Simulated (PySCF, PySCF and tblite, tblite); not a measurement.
# C7H11As: a path driven as a shift of bonds, and NMR exchange

Aim: the barrier and rate of a shift of bonds in C7H11As (`C[As](C)C1C=CC=C1`), and what it does to NMR lines.

Computed with tblite 0.8.0 (tight binding) and PySCF 2.14.0 (DFT, with response routines of our own); each step states its level. Atoms count from 0 throughout.

### 1 The starting structure

19 atoms, charge 0, multiplicity 1; geometry from: force field or distance geometry start.

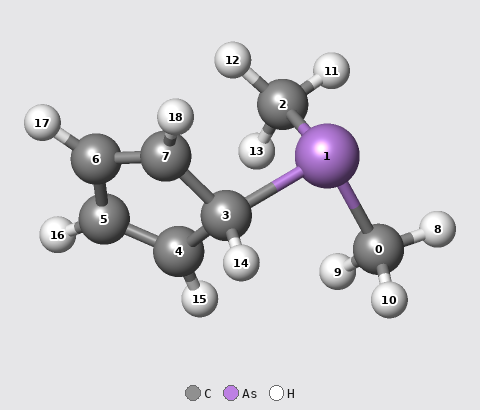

The starting geometry (carbon grey, arsenic purple, hydrogen white), atoms numbered.

### 2 GFN2-xTB relaxation, start minimum

The job: settings as JSON, then the geometry in Å.

```
{"job": {"xc": "GFN2-xTB", "basis": "xTB", "kind": "relax"}, "charge": 0, "multiplicity": 1}
C      2.315000    -0.817700    -0.745400
As     1.374700    -0.318800     0.921000
C      1.113500     1.564500     0.418800
C     -0.412300    -0.986900     0.364800
C     -0.933800    -0.393800    -0.887200
C     -2.059500     0.268300    -0.666300
C     -2.377700     0.173600     0.742800
C     -1.443900    -0.546600     1.355400
H      3.372200    -0.501300    -0.674400
H      1.841600    -0.322800    -1.618600
H      2.262100    -1.917200    -0.879000
H      2.044100     2.124200     0.582300
H      0.302600     2.010800     1.059000
H      0.822500     1.661100    -0.654100
H     -0.405600    -2.093600     0.301500
H     -0.490500    -0.499200    -1.861800
H     -2.636700     0.788200    -1.411300
H     -3.242400     0.601300     1.231900
H     -1.455500    -0.784700     2.413000
```

On the command line:

```console
> OMP_NUM_THREADS=1 python ens_run.py task.json out
```

The driver reads the study from task.json and runs its stages one after another.

What it wrote:

```text
step      E/eV     max force
  0    -623.24449    1.038
  1    -623.30721    0.757
  2    -623.33486    0.363
  3    -623.34599    0.253
  4    -623.36024    0.242
  5    -623.36823    0.231
  6    -623.37542    0.246
  7    -623.37958    0.187
  8    -623.38188    0.122
  9    -623.38332    0.154
 10    -623.38482    0.120
 11    -623.38612    0.079
 12    -623.38726    0.078
 13    -623.38840    0.130
 14    -623.38985    0.163
 15    -623.39144    0.130
 16    -623.39269    0.086
 17    -623.39351    0.069
 18    -623.39419    0.089
 19    -623.39491    0.097
 20    -623.39559    0.063
 21    -623.39606    0.045
 22    -623.39637    0.037
 23    -623.39665    0.057
 24    -623.39696    0.059
 25    -623.39729    0.051
 26    -623.39761    0.047
 27    -623.39788    0.036
 28    -623.39813    0.036
 29    -623.39840    0.047
 30    -623.39870    0.047
 31    -623.39905    0.054
 32    -623.39940    0.050
 33    -623.39973    0.050
 34    -623.40002    0.046
 35    -623.40026    0.035
 36    -623.40051    0.036
 37    -623.40077    0.041
 38    -623.40109    0.058
 39    -623.40142    0.058
 40    -623.40169    0.035
 41    -623.40187    0.029
 42    -623.40200    0.038
 43    -623.40214    0.035
 44    -623.40228    0.027
 45    -623.40241    0.023
 46    -623.40251    0.030
 47    -623.40263    0.039
 48    -623.40278    0.041
 49    -623.40293    0.030
 50    -623.40304    0.020
 51    -623.40310    0.018
 52    -623.40316    0.018
 53    -623.40323    0.020
 54    -623.40330    0.017
 55    -623.40337    0.020
 56    -623.40343    0.020
 57    -623.40350    0.020
 58    -623.40354    0.016
 59    -623.40356    0.009
 60    -623.40357    0.007
 61    -623.40358    0.006
 62    -623.40359    0.010
 63    -623.40360    0.014
 64    -623.40363    0.017
 65    -623.40366    0.023
 66    -623.40372    0.028
 67    -623.40380    0.029
 68    -623.40387    0.023
 69    -623.40393    0.015
 70    -623.40398    0.014
 71    -623.40402    0.017
 72    -623.40407    0.018
 73    -623.40411    0.015
 74    -623.40415    0.013
 75    -623.40417    0.011
 76    -623.40419    0.010
 77    -623.40421    0.010
 78    -623.40422    0.007
 79    -623.40422    0.006
 80    -623.40423    0.007
 81    -623.40424    0.009
 82    -623.40426    0.011
 83    -623.40428    0.013
 84    -623.40430    0.017
 85    -623.40434    0.018
 86    -623.40437    0.021
 87    -623.40439    0.017
 88    -623.40442    0.010
 89    -623.40443    0.010
 90    -623.40445    0.013
 91    -623.40448    0.017
 92    -623.40450    0.017
 93    -623.40454    0.014
 94    -623.40456    0.010
 95    -623.40458    0.007
 96    -623.40459    0.006
 97    -623.40459    0.006
 98    -623.40460    0.005
 99    -623.40461    0.005
100    -623.40461    0.005
101    -623.40462    0.007
102    -623.40463    0.007
103    -623.40464    0.007
104    -623.40464    0.006
105    -623.40465    0.006
106    -623.40466    0.009
107    -623.40469    0.013
108    -623.40474    0.018
109    -623.40482    0.023
110    -623.40493    0.033
111    -623.40509    0.038
112    -623.40534    0.038
113    -623.40575    0.047
114    -623.40636    0.060
115    -623.40552    0.185
116    -623.40698    0.037
117    -623.40719    0.034
118    -623.40744    0.076
119    -623.40768    0.033
120    -623.40792    0.014
121    -623.40809    0.014
122    -623.40814    0.023
123    -623.40818    0.021
124    -623.40824    0.018
125    -623.40827    0.017
126    -623.40831    0.013
127    -623.40835    0.017
128    -623.40840    0.018
129    -623.40846    0.018
130    -623.40850    0.017
131    -623.40853    0.014
132    -623.40856    0.017
133    -623.40860    0.014
134    -623.40863    0.010
135    -623.40865    0.009
136    -623.40867    0.009
137    -623.40869    0.010
138    -623.40871    0.008
139    -623.40872    0.008
140    -623.40874    0.008
141    -623.40876    0.009
142    -623.40878    0.009
143    -623.40881    0.011
144    -623.40884    0.014
145    -623.40888    0.014
146    -623.40892    0.011
147    -623.40894    0.011
148    -623.40897    0.012
149    -623.40900    0.013
150    -623.40902    0.013
151    -623.40905    0.010
152    -623.40907    0.012
153    -623.40909    0.011
154    -623.40912    0.011
155    -623.40913    0.007
156    -623.40914    0.007
157    -623.40915    0.008
158    -623.40917    0.008
159    -623.40919    0.008
160    -623.40919    0.006
161    -623.40920    0.007
162    -623.40921    0.007
163    -623.40922    0.008
164    -623.40922    0.005
165    -623.40922    0.004
166    -623.40923    0.003
167    -623.40923    0.005
168    -623.40924    0.007
169    -623.40924    0.005
170    -623.40924    0.004
171    -623.40924    0.003
```

Relaxing gained 0.165 eV and moved the atoms by 0.29 Å on average (rms).

### 3 Relaxed scan, to the middle

The job: settings as JSON, then the geometry in Å.

```
{"job": {"xc": "GFN2-xTB", "basis": "xTB", "coordinate": [["d", [1, 3], 1], ["d", [1, 7], -1]], "kind": "drive"}, "charge": 0, "multiplicity": 1}
C      2.264305    -0.711595    -0.834693
As     1.345986    -0.385139     0.886445
C      0.994946     1.529530     0.601075
C     -0.486910    -1.128693     0.387040
C     -0.929855    -0.653469    -0.929748
C     -1.927319     0.237442    -0.765081
C     -2.238272     0.342285     0.635304
C     -1.433719    -0.488194     1.324250
H      3.315337    -0.440199    -0.734566
H      1.826647    -0.118011    -1.634041
H      2.214074    -1.766321    -1.101295
H      1.937141     2.049131     0.429311
H      0.518539     1.964141     1.478131
H      0.342952     1.676883    -0.258147
H     -0.376545    -2.210278     0.486023
H     -0.503337    -0.981320    -1.862262
H     -2.442693     0.776847    -1.541602
H     -3.006553     0.979070     1.038577
H     -1.424525    -0.662860     2.387818
```

What it wrote:

```text
point  coordinate     E/eV
  0     -0.641     -623.38115
  1     -0.500     -623.30826
  2     -0.354     -623.19156
  3     -0.196     -623.05496
  4     -0.019     -622.94487
```

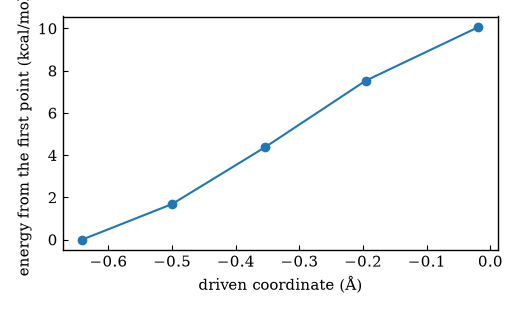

Energy along the scan.

### 4 Relaxed scan, from the middle, back

The job: settings as JSON, then the geometry in Å.

```
{"job": {"xc": "GFN2-xTB", "basis": "xTB", "coordinate": [["d", [1, 3], 1], ["d", [1, 7], -1]], "kind": "drive"}, "charge": 0, "multiplicity": 1}
C      2.155052    -0.683509    -0.602530
As     1.124697    -0.233465     1.041612
C      0.887519     1.645026     0.546250
C     -0.629708    -1.394932     0.110082
C     -1.083857    -0.799133    -1.067511
C     -1.847584     0.309281    -0.729845
C     -1.919830     0.420799     0.659178
C     -1.160204    -0.597017     1.219859
H      3.160399    -0.272999    -0.510001
H      1.674689    -0.252433    -1.478450
H      2.233020    -1.760683    -0.735550
H      1.858676     2.074970     0.301556
H      0.445936     2.212558     1.363546
H      0.234068     1.713877    -0.324253
H     -0.258459    -2.404901     0.209962
H     -0.891646    -1.154921    -2.065023
H     -2.338699     0.960000    -1.434260
H     -2.458238     1.178761     1.202464
H     -1.216588    -0.939100     2.244079
```

What it wrote:

```text
point  coordinate     E/eV
  0     -0.152     -623.02584
  1     -0.251     -623.10737
  2     -0.345     -623.18891
  3     -0.435     -623.26202
  4     -0.523     -623.32266
  5     -0.608     -623.36756
  6     -0.692     -623.39752
  7     -0.774     -623.40597
```

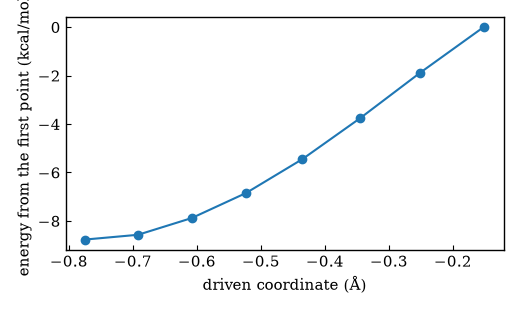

Energy along the scan.

### 5 Relaxed scan, from the middle, on

job is that of step 4.

What it wrote:

```text
point  coordinate     E/eV
  0      0.076     -622.92336
  1      0.198     -622.94438
  2      0.312     -623.00631
  3      0.417     -623.08398
  4      0.514     -623.15856
  5      0.607     -623.22157
  6      0.697     -623.26812
  7      0.786     -623.29965
```

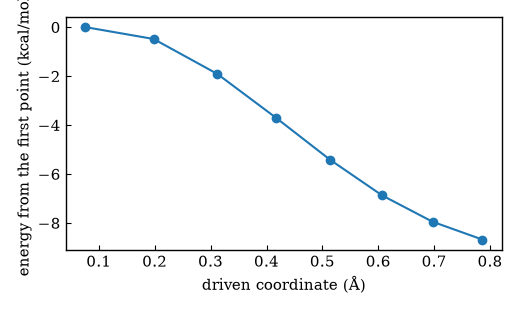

Energy along the scan.

### 6 Nudged elastic band, leg 1

The job: settings as JSON, then the geometry in Å.

```
{"job": {"xc": "GFN2-xTB", "basis": "xTB", "kind": "neb"}, "charge": 0, "multiplicity": 1}
C      2.261488    -0.722216    -0.836479
As     1.343527    -0.376558     0.880962
C      0.997421     1.536366     0.577944
C     -0.488834    -1.121962     0.384818
C     -0.939626    -0.638106    -0.926223
C     -1.940819     0.246345    -0.750228
C     -2.245988     0.338842     0.652212
C     -1.434558    -0.493185     1.331121
H      3.314006    -0.455895    -0.738666
H      1.827382    -0.133168    -1.641107
H      2.205095    -1.778934    -1.093992
H      1.943647     2.056111     0.430262
H      0.497035     1.973388     1.440273
H      0.369493     1.680533    -0.299394
H     -0.373961    -2.203949     0.474631
H     -0.514854    -0.955624    -1.863103
H     -2.461915     0.789652    -1.520130
H     -3.015556     0.968609     1.063842
H     -1.419815    -0.676194     2.393193
```

What it wrote:

```text
image   E - E0 / eV
  0       0.0000
  1       0.0968
  2       0.5004
  3       0.1273
  4       0.0779
  5       0.0268
  6      -0.0001
```

The run did not converge, so its numbers are no properties of the molecule.

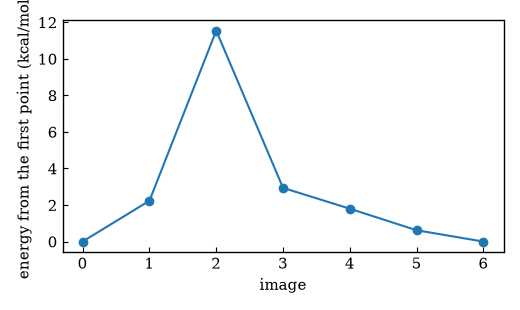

Energy along the band.

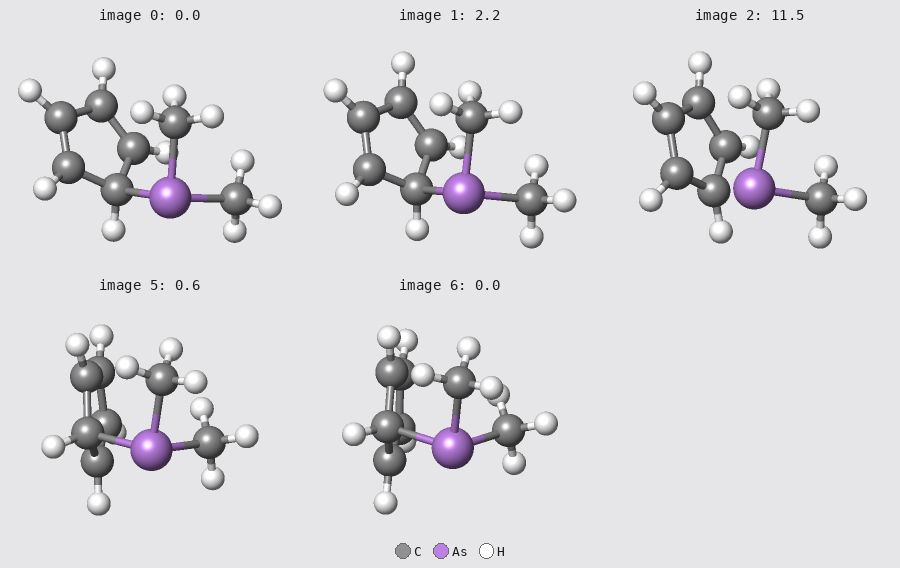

Images along the band, with energies in kcal/mol.

### 7 Saddle search, leg 1

The job: settings as JSON, then the geometry in Å.

```
{"job": {"xc": "GFN2-xTB", "basis": "xTB", "kind": "saddle"}, "charge": 0, "multiplicity": 1}
C      2.136190    -0.682768    -0.571337
As     1.124014    -0.211915     1.075568
C      0.891670     1.659012     0.549584
C     -0.639713    -1.417874     0.082235
C     -1.100963    -0.819627    -1.078558
C     -1.846975     0.308418    -0.726735
C     -1.886030     0.426716     0.653404
C     -1.117883    -0.605011     1.204675
H      3.141119    -0.270581    -0.476851
H      1.659147    -0.257701    -1.451940
H      2.218862    -1.759921    -0.696810
H      1.859520     2.091741     0.297186
H      0.444343     2.238345     1.355203
H      0.237758     1.703099    -0.322681
H     -0.236629    -2.415903     0.178820
H     -0.940885    -1.178252    -2.080546
H     -2.345161     0.961491    -1.423816
H     -2.400460     1.191714     1.210048
H     -1.197922    -0.960983     2.222550
```

What it wrote:

```text
step      E/eV     max force
  0    -622.92336   0.0734
  1    -622.92668   0.0731
  2    -622.92935   0.0584
  3    -622.93092   0.1613
  4    -622.93079   0.0252
  5    -622.93204   0.0196
  6    -622.93327   0.0102
  7    -622.93366   0.0260
  8    -622.93377   0.0032
lowest wavenumbers (cm-1): -271.2 54.3 165.2 180.9 199.3 206.9
```

Point group C1; 1 imaginary mode, 271i cm⁻¹, carried by C3, C7, As1, C4. It was not shown to link both ends.

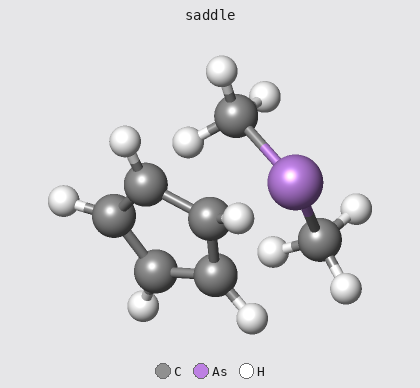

The saddle point.

### 8 Saddle search, leg 1

The job: settings as JSON, then the geometry in Å.

```
{"job": {"xc": "GFN2-xTB", "basis": "xTB", "kind": "saddle"}, "charge": 0, "multiplicity": 1}
C      2.149240    -0.697438    -0.528807
As     1.105182    -0.186730     1.084226
C      0.890686     1.679572     0.528416
C     -0.636941    -1.410737     0.037521
C     -1.128643    -0.795075    -1.099431
C     -1.864520     0.327753    -0.708223
C     -1.877238     0.415026     0.673219
C     -1.112544    -0.640832     1.189826
H      3.148900    -0.262258    -0.481165
H      1.641175    -0.334652    -1.418981
H      2.247977    -1.779276    -0.580021
H      1.878455     2.084182     0.309452
H      0.433296     2.279461     1.313295
H      0.269826     1.742105    -0.366402
H     -0.231706    -2.410288     0.088636
H     -1.030590    -1.162246    -2.106706
H     -2.376323     0.992621    -1.383412
H     -2.331654     1.198333     1.254377
H     -1.174580    -1.039523     2.194180
```

What it wrote:

```text
step      E/eV     max force
  0    -622.90873   0.2294
  1    -622.92820   0.0669
  2    -622.93151   0.0365
  3    -622.93314   0.0331
  4    -622.93368   0.0309
  5    -622.93375   0.0112
  6    -622.93377   0.0010
lowest wavenumbers (cm-1): -271.1 55.1 165.2 181.2 200.6 206.9
```

Point group C1; 1 imaginary mode, 271i cm⁻¹, carried by C3, C7, As1, C4. It was not shown to link both ends.

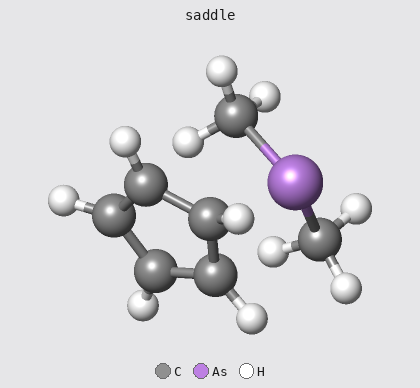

The saddle point.

### 9 Shieldings, start: PBE0/pcSseg-1 in water

The job: settings as JSON, then the geometry in Å.

```
{"job": {"kind": "nmr", "xc": "PBE0", "basis": "pcSseg-1", "solvent": "water", "pop": false}, "charge": 0, "multiplicity": 1}
C      2.264305    -0.711595    -0.834693
As     1.345986    -0.385139     0.886445
C      0.994946     1.529530     0.601075
C     -0.486910    -1.128693     0.387040
C     -0.929855    -0.653469    -0.929748
C     -1.927319     0.237442    -0.765081
C     -2.238272     0.342285     0.635304
C     -1.433719    -0.488194     1.324250
H      3.315337    -0.440199    -0.734566
H      1.826647    -0.118011    -1.634041
H      2.214074    -1.766321    -1.101295
H      1.937141     2.049131     0.429311
H      0.518539     1.964141     1.478131
H      0.342952     1.676883    -0.258147
H     -0.376545    -2.210278     0.486023
H     -0.503337    -0.981320    -1.862262
H     -2.442693     0.776847    -1.541602
H     -3.006553     0.979070     1.038577
H     -1.424525    -0.662860     2.387818
```

What it wrote:

```text
coarse grid: 70784 points
cycle   1  E = -2508.2565103719  dE =  1.805e-01  |g| = 8.429e-01  |ddm| = 4.101e+00
cycle   2  E = -2508.2276575903  dE =  2.885e-02  |g| = 8.089e-01  |ddm| = 1.088e+00
cycle   3  E = -2508.3337088711  dE = -1.061e-01  |g| = 1.139e-01  |ddm| = 7.182e-01
cycle   4  E = -2508.3365349028  dE = -2.826e-03  |g| = 2.197e-02  |ddm| = 1.424e-01
cycle   5  E = -2508.3366479042  dE = -1.130e-04  |g| = 8.880e-03  |ddm| = 2.800e-02
cycle   6  E = -2508.3366668980  dE = -1.899e-05  |g| = 1.949e-03  |ddm| = 8.186e-03
cycle   7  E = -2508.3366677576  dE = -8.596e-07  |g| = 8.543e-04  |ddm| = 2.710e-03
final grid: 150624 points
cycle   8  E = -2508.3366928222  dE =  1.027e-07  |g| = 1.252e-03  |ddm| = 3.146e-03
cycle   9  E = -2508.3366922558  dE =  5.664e-07  |g| = 1.935e-03  |ddm| = 2.649e-03
cycle  10  E = -2508.3366932185  dE = -9.627e-07  |g| = 1.486e-04  |ddm| = 1.639e-03
cycle  11  E = -2508.3366932235  dE = -5.037e-09  |g| = 1.318e-05  |ddm| = 1.185e-04
cycle  12  E = -2508.3366932236  dE = -4.411e-11  |g| = 6.732e-06  |ddm| = 1.997e-05
converged SCF energy = -2508.3366932236

GIAO shielding tensors (ppm)
atom      isotropic    diamagn.    paramagn.     s11        s22        s33       span
  0 C      170.141     249.399     -79.259    157.705    162.959    189.758     32.053
  1 As    1385.545    2873.896   -1488.350   1279.901   1379.793   1496.942    217.042
  2 C      181.582     249.256     -67.673    167.602    178.308    198.838     31.236
  3 C      129.552     249.666    -120.114    106.433    134.365    147.857     41.424
  4 C       44.809     252.941    -208.132    -55.138     28.141    161.424    216.562
  5 C       49.343     252.706    -203.363    -51.393     47.716    151.706    203.099
  6 C       51.862     253.128    -201.266    -46.765     49.559    152.792    199.556
  7 C       44.355     255.427    -211.072    -54.995     30.774    157.286    212.281
  8 H       30.517      28.914       1.604     25.126     26.906     39.520     14.394
  9 H       30.890      31.528      -0.638     25.603     29.768     37.297     11.694
 10 H       30.214      30.106       0.107     25.537     27.173     37.930     12.393
 11 H       31.362      29.507       1.855     25.538     27.946     40.603     15.066
 12 H       31.394      30.033       1.361     25.365     28.632     40.184     14.819
 13 H       31.636      31.370       0.267     25.617     33.131     36.162     10.546
 14 H       27.424      31.226      -3.802     23.523     24.002     34.746     11.223
 15 H       24.931      32.919      -7.988     22.400     23.939     28.455      6.055
 16 H       24.582      31.391      -6.809     22.877     23.359     27.510      4.633
 17 H       24.918      30.948      -6.030     23.122     23.773     27.859      4.737
 18 H       25.014      32.144      -7.130     23.068     23.850     28.123      5.054
```

It took 36 s on 1 thread of Arm Neoverse V2, shared host; peak memory 1 GiB.

Key values: HOMO -6.29 eV, LUMO -0.75 eV; dipole 1.39 D.

### 10 Shieldings, saddle of leg 1: PBE0/pcSseg-1 in water

The job: settings as JSON, then the geometry in Å.

```
{"job": {"kind": "nmr", "xc": "PBE0", "basis": "pcSseg-1", "solvent": "water", "pop": false}, "charge": 0, "multiplicity": 1}
C      2.218752    -0.767312    -0.438583
As     1.097387    -0.146187     1.088599
C      0.848724     1.656384     0.378039
C     -0.618283    -1.345925    -0.005194
C     -1.122670    -0.657700    -1.094889
C     -1.906457     0.400868    -0.624399
C     -1.925312     0.382501     0.759883
C     -1.114142    -0.672844     1.197509
H      3.194722    -0.288547    -0.351823
H      1.770640    -0.492990    -1.391014
H      2.365710    -1.845092    -0.407377
H      1.816642     2.070625     0.098495
H      0.385395     2.306344     1.117887
H      0.204858     1.615727    -0.502100
H     -0.173380    -2.329969    -0.016400
H     -0.963149    -0.907631    -2.129786
H     -2.442174     1.098024    -1.246786
H     -2.463631     1.062376     1.396789
H     -1.173631    -1.138652     2.171151
```

What it wrote:

```text
coarse grid: 70784 points
cycle   1  E = -2508.2213619423  dE =  2.408e-01  |g| = 8.694e-01  |ddm| = 4.106e+00
cycle   2  E = -2508.1684713957  dE =  5.289e-02  |g| = 8.968e-01  |ddm| = 1.251e+00
cycle   3  E = -2508.3065610654  dE = -1.381e-01  |g| = 1.339e-01  |ddm| = 8.819e-01
cycle   4  E = -2508.3105420355  dE = -3.981e-03  |g| = 4.581e-02  |ddm| = 2.048e-01
cycle   5  E = -2508.3111159926  dE = -5.740e-04  |g| = 9.740e-03  |ddm| = 5.826e-02
cycle   6  E = -2508.3111394404  dE = -2.345e-05  |g| = 2.703e-03  |ddm| = 1.172e-02
cycle   7  E = -2508.3111412840  dE = -1.844e-06  |g| = 1.030e-03  |ddm| = 3.504e-03
final grid: 150624 points
cycle   8  E = -2508.3111879269  dE =  1.688e-07  |g| = 1.461e-03  |ddm| = 3.635e-03
cycle   9  E = -2508.3111872116  dE =  7.153e-07  |g| = 2.212e-03  |ddm| = 3.343e-03
cycle  10  E = -2508.3111884742  dE = -1.263e-06  |g| = 1.436e-04  |ddm| = 2.062e-03
cycle  11  E = -2508.3111884787  dE = -4.457e-09  |g| = 2.341e-05  |ddm| = 1.372e-04
cycle  12  E = -2508.3111884788  dE = -1.282e-10  |g| = 5.139e-06  |ddm| = 2.730e-05
converged SCF energy = -2508.3111884788

GIAO shielding tensors (ppm)
atom      isotropic    diamagn.    paramagn.     s11        s22        s33       span
  0 C      151.691     250.080     -98.389    121.311    146.350    187.413     66.102
  1 As    1193.905    2872.946   -1679.041    881.539   1129.610   1570.565    689.026
  2 C      175.168     249.476     -74.308    153.771    177.195    194.538     40.767
  3 C       82.620     253.498    -170.879      9.761     75.269    162.829    153.068
  4 C       69.930     249.566    -179.635     -9.448     54.158    165.081    174.529
  5 C       44.574     252.118    -207.545    -57.205     30.654    160.273    217.478
  6 C       69.792     251.792    -182.000     -7.953     48.882    168.446    176.399
  7 C       90.760     255.197    -164.437     20.904     92.248    159.128    138.223
  8 H       30.376      29.371       1.005     25.025     26.086     40.016     14.991
  9 H       31.403      31.340       0.064     27.525     30.353     36.332      8.807
 10 H       29.588      30.265      -0.677     25.942     26.452     36.370     10.429
 11 H       31.520      29.521       2.000     25.327     27.760     41.475     16.148
 12 H       31.768      29.719       2.049     25.664     27.914     41.727     16.063
 13 H       33.452      30.425       3.027     28.434     35.593     36.328      7.894
 14 H       26.050      33.542      -7.492     22.253     25.693     30.203      7.951
 15 H       25.206      31.371      -6.166     22.464     25.010     28.144      5.681
 16 H       23.812      30.943      -7.131     22.134     23.901     25.401      3.266
 17 H       25.752      31.589      -5.837     22.886     25.237     29.134      6.248
 18 H       25.347      33.187      -7.840     20.264     25.084     30.693     10.429
```

It took 37 s on 1 thread of Arm Neoverse V2, shared host; peak memory 1.2 GiB.

This run: HOMO -5.94 eV, LUMO -0.71 eV; dipole 1.98 D.

(Continued in part 2 of 2.)
